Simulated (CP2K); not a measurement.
**C2H6BNSi (SMILES B[SiH]1NC1=C) at PM3**

What is the vertical singlet–triplet gap of C2H6BNSi at PM3? 

The results are computed with CP2K 2026.2.

5 further runs of the same task are left out: 2 that didn't finish, 3 set aside as unsound or not needed.

## (1) Starting point

The species is C2H6BNSi (11 atoms), meant as a singlet with charge 0. As SMILES, `B[SiH]1NC1=C`. Geometry: relaxed at GFN2-xTB.

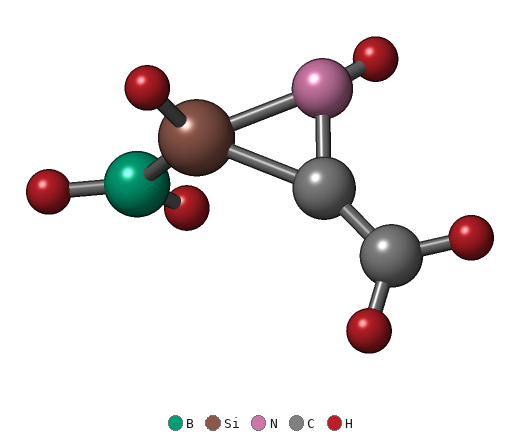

Viewed from a chosen angle; boron teal, silicon brown, nitrogen pink, carbon grey, hydrogen red.

## (2) A single-point energy at PM3

molecule.xyz

```xyz
11

B     -2.250140     0.424440    -0.124310
Si    -0.772410    -0.554180     0.594280
N      0.705200     0.249290     1.176760
C      0.944000    -0.234050    -0.090080
C      1.912750    -0.225370    -0.979380
H     -3.320230    -0.049610    -0.189580
H     -2.124400     1.510930    -0.543520
H     -0.787680    -1.795940     1.373520
H      1.015370     1.157910     1.484840
H      1.813280    -0.728560    -1.924830
H      2.864260     0.245140    -0.777690
```

qs.inp

```
&GLOBAL
  PROJECT qs
  RUN_TYPE ENERGY
  PRINT_LEVEL MEDIUM
&END
&FORCE_EVAL
  METHOD QS
  &DFT
    &QS
      METHOD PM3
      EPS_DEFAULT 1.0E-10
      &SE
        &COULOMB
          CUTOFF [angstrom] 50
          RC_RANGE [angstrom] 0
        &END
        &EXCHANGE
          CUTOFF [angstrom] 50
          RC_RANGE [angstrom] 0
        &END
      &END
    &END
    &POISSON
      PERIODIC NONE
      POISSON_SOLVER ANALYTIC
    &END
    &SCF
      SCF_GUESS ATOMIC
      EPS_SCF 1.0E-07
      MAX_SCF 80
      &DIAGONALIZATION
        ALGORITHM STANDARD
      &END
      &MIXING
        METHOD DIRECT_P_MIXING
        ALPHA 0.4
      &END
    &END
    &PRINT
      &MOMENTS
        PERIODIC F
        REFERENCE COM
        MAX_MOMENT 1
      &END
      &MO ON
        ENERGIES T
        OCCUPATION_NUMBERS T
        NDIGITS 6
        &EACH
          QS_SCF 0
        &END
        ADD_LAST NUMERIC
      &END
      &HIRSHFELD OFF
      &END
    &END
  &END
  &SUBSYS
    &CELL
      ABC 18.2 15.3 15.4
      PERIODIC NONE
    &END
    &TOPOLOGY
      COORD_FILE_NAME molecule.xyz
      COORD_FILE_FORMAT XYZ
      &CENTER_COORDINATES
      &END
    &END
  &END
&END
```

Command:

```console
$ OMP_NUM_THREADS=1 cp2k.psmp qs.inp > qs.out
```

What it wrote:

```text
CP2K| version string:                                       CP2K version 2026.2
[...]
 GLOBAL| Method name                                                        CP2K
[...]
 GLOBAL| Run type                                                         ENERGY
[...]
                             - Atoms:                                         11
[...]
                             - Spherical basis functions:                     26
[...]
 Number of electrons:                                                         26
[...]
     1 P_Mix/Diag. 0.40E+00    0.0     0.79951773       -16.1404691642 -1.61E+01
[...]
    25 DIIS/Diag.  0.48E-07    0.0     0.00000004       -22.7573843407 -1.78E-13
  *** SCF run converged in    25 steps ***
  Core-core repulsion energy [eV]:                           1537.04021747698994
  Core Hamiltonian energy [eV]:                              -928.85837187112020
  Two-electron integral energy [eV]:                        -2454.88353294321996
  Electronic energy [eV]:                                   -2156.30013834273041
  Total energy [eV]:                                         -619.25992086574036
  Atomic reference energy [eV]:                               622.27358990909181
  Heat of formation [kcal/mol]:                                69.49686462994343
[...]
 SE_DIPOLE| Moment [Debye]          1.64731189      -1.05817456       0.13854357
 SE_DIPOLE| Derivative [a.u.]       0.00000000       0.00000000       0.00000000
 ENERGY| Total FORCE_EVAL ( QS ) energy [hartree]            -22.757384340691523
[...]
```

It took 0.49 s on 1 thread of Arm Neoverse N1, shared host; peak memory 0.14 GiB.

## (3) The triplet

molecule.xyz is that of step 2.

gas.inp

```
&GLOBAL
  PROJECT gas
  RUN_TYPE ENERGY
  PRINT_LEVEL MEDIUM
&END GLOBAL

&FORCE_EVAL
  METHOD QS
  &DFT
    MULTIPLICITY 3
    UKS T
    &QS
      METHOD PM3
      EPS_DEFAULT 1.0E-10
      &SE
        &COULOMB
          CUTOFF [angstrom] 50
          RC_RANGE [angstrom] 0
        &END COULOMB
        &EXCHANGE
          CUTOFF [angstrom] 50
          RC_RANGE [angstrom] 0
        &END EXCHANGE
      &END SE
    &END QS
    &POISSON
      PERIODIC NONE
      POISSON_SOLVER ANALYTIC
    &END POISSON
    &SCF
      SCF_GUESS ATOMIC
      EPS_SCF 1.0E-07
      MAX_SCF 80
      ADDED_MOS 4
      &DIAGONALIZATION
        ALGORITHM STANDARD
      &END DIAGONALIZATION
      &MIXING
        METHOD DIRECT_P_MIXING
        ALPHA 0.4
      &END MIXING
    &END SCF
    &PRINT
      &MOMENTS
        PERIODIC F
        REFERENCE COM
        MAX_MOMENT 1
      &END MOMENTS
      &MO ON
        ENERGIES T
        OCCUPATION_NUMBERS T
        NDIGITS 6
        &EACH
          QS_SCF 0
        &END EACH
        ADD_LAST NUMERIC
      &END MO
      &HIRSHFELD OFF
      &END HIRSHFELD
    &END PRINT
  &END DFT
  &SUBSYS
    &CELL
      ABC 18.2 15.3 15.4
      PERIODIC NONE
    &END CELL
    &TOPOLOGY
      COORD_FILE_NAME molecule.xyz
      COORD_FILE_FORMAT XYZ
      &CENTER_COORDINATES
      &END CENTER_COORDINATES
    &END TOPOLOGY
  &END SUBSYS
&END FORCE_EVAL
```

Command:

```console
$ OMP_NUM_THREADS=1 cp2k.psmp -i gas.inp > gas.out 2>&1
```

What it wrote:

```text
CP2K| version string:                                       CP2K version 2026.2
[...]
 GLOBAL| Method name                                                        CP2K
[...]
 GLOBAL| Run type                                                         ENERGY
[...]
                             - Atoms:                                         11
[...]
                             - Spherical basis functions:                     26
[...]
 Number of electrons:                                                         14
[...]
     1 P_Mix/Diag. 0.40E+00    0.0     0.38408851       -16.1404691642 -1.61E+01
[...]
    38 DIIS/Diag.  0.80E-07    0.0     0.00000008       -22.7017036312 -1.85E-13
  *** SCF run converged in    38 steps ***
  Core-core repulsion energy [eV]:                           1537.04021747698994
  Core Hamiltonian energy [eV]:                              -918.37648155163015
  Two-electron integral energy [eV]:                        -2472.81701526344568
  Electronic energy [eV]:                                   -2154.78498918335345
  Total energy [eV]:                                         -617.74477170636317
  Atomic reference energy [eV]:                               622.27358990909181
  Heat of formation [kcal/mol]:                               104.43703706052572
[...]
 SE_DIPOLE| Moment [Debye]         -2.00937547      -1.00860748       0.63497174
 SE_DIPOLE| Derivative [a.u.]       0.00000000       0.00000000       0.00000000
 ENERGY| Total FORCE_EVAL ( QS ) energy [hartree]            -22.701703631200076
[...]
```

It took 0.57 s on 1 thread of Arm Neoverse N1, shared host; peak memory 0.14 GiB.

## (4) Outcome

At PM3:

| quantity | value |
| --- | --- |
| singlet: total energy | -22.75738 Eh |
| singlet: dipole moment | 1.96 D |
| singlet: HOMO energy | -8.25 eV |
| singlet: heat of formation | 69.5 kcal/mol |
| triplet: total energy | -22.70170 Eh |
| triplet: dipole moment | 2.34 D |
| triplet: HOMO energy (highest over α and β) | -6.19 eV |
| triplet: LUMO energy (lowest over α and β) | -1.39 eV |
| triplet: heat of formation | 104.4 kcal/mol |
| vertical energy of the triplet above the singlet | 1.515 eV |

What this shows: At this shape the triplet lies 1.52 eV (146 kJ/mol) above the singlet.
